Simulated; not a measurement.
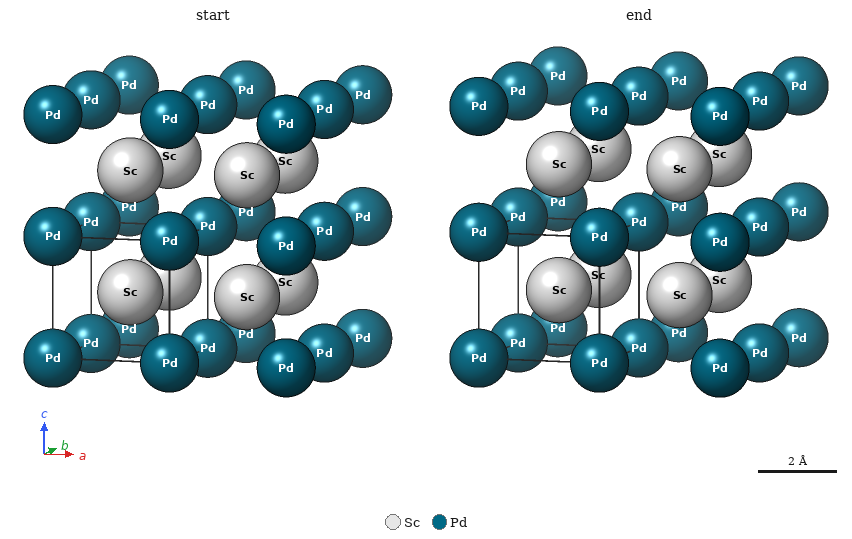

The structure of crystalline ScPd (a generated structure, set up in Pm-3m) before (left) and after (right) a relaxation, at one scale.

A spheres-only model of the cell of the calculation, repeated 2 × 2 × 2 with one cell outlined, seen slightly off an axis.

The start is a swapped structure.

Method: DFT, PAW plane waves, r2SCAN.

Input file:
```yaml
crystal:
  lattice:
    - [3.186117, 0.0, 0.0]
    - [0.0, 3.186117, 0.0]
    - [0.0, 0.0, 3.186117]
  atoms:
    - { symbol: Sc, position: [0.5, 0.5, 0.5] }
    - { symbol: Pd, position: [0.0, 0.0, 0.0] }
  symmetry: { tolerance: 0.0003 }
kpoints:
  mp_grid: { grid: [11, 11, 11], shift: [0, 0, 0] }
magnetization:
  spin_polarized: false
scf:
  occupations: { method: fermi_dirac }
  lower_state_search: "off"
hamiltonian:
  pseudopotentials: { kind: paw }
  xc: r2scan
basis:
  ecutwfc: 500
  fft_grid_basis: typed
relax:
  max_steps: 40
  cell: { p_target: 0.0 }
output:
  forces: true
  stress: true
  eigenvalues: true
  bader: true
  populations: true
  elf: true
  write_potential: true
  volumetric_format: npy
  dos:
    e_range: [-12, 8]
    de: 0.05
    projected: { site_lists: { Pd: [Pd], Sc: [Sc] } }
checkpoint:
  read: saved_state
```

Run as
```bash
dft run input.yaml --threads 2 --pin off --max-ram 2560MiB --backend cpu --events-out ev --progress --plain --runs-dir out
```

Summarise the run.

The energy falls by 0.144 eV per cell of the calculation in 3 accepted moves (4 points after the start). All forces vanish by symmetry, so only the cell relaxes. Pressure: 14.90 GPa at the start and 0.03 GPa at the end. At 1 point the geometry stayed and the basis and grid were re-selected for the new cell (energy shift of 4.7 meV per cell of the calculation at most each time). No atom moves by more than 0.005 Å relative to the cell. The drawn cell changes as follows: a = b = c 3.186 → 3.293 Å (+3.4 %); the volume changes by +10.4 %. Among the contacts that change: Sc1–Sc1 3.186 → 3.293 Å, Sc1–Pd2 2.759 → 2.852 Å. The space group stays Pm-3m (No. 221). Cost: 17 s on 2 threads of Arm Neoverse V2, on a shared host, peak memory 0.45 GiB.
